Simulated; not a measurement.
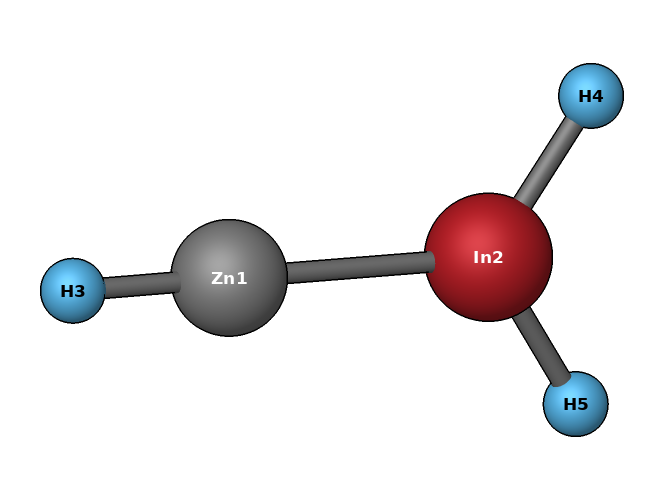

The questions are on Mulliken charges. The geometry was computed by an optimisation with PBE0-D4/def2-TZVP. No frequency run is at hand to confirm it as a minimum. Level of theory: RKS PBE0-D4/def2-TZVP, core potentials on In.

Give the Mulliken charges atom by atom.

| atom | value (e) |
| --- | --- |
| Zn1 | 0.05 |
| In2 | 0.27 |
| H3 | −0.08 |
| H4 | −0.12 |
| H5 | −0.12 |

Mulliken values depend strongly on the basis set and can even reverse the polarity of a bond.

Timing: the PBE0-D4/def2-TZVP relaxation behind this (5 atoms in its input) took 15 s of wall time on 2 threads of Intel Xeon Platinum 8488C. The host was shared, and the program was a development build.
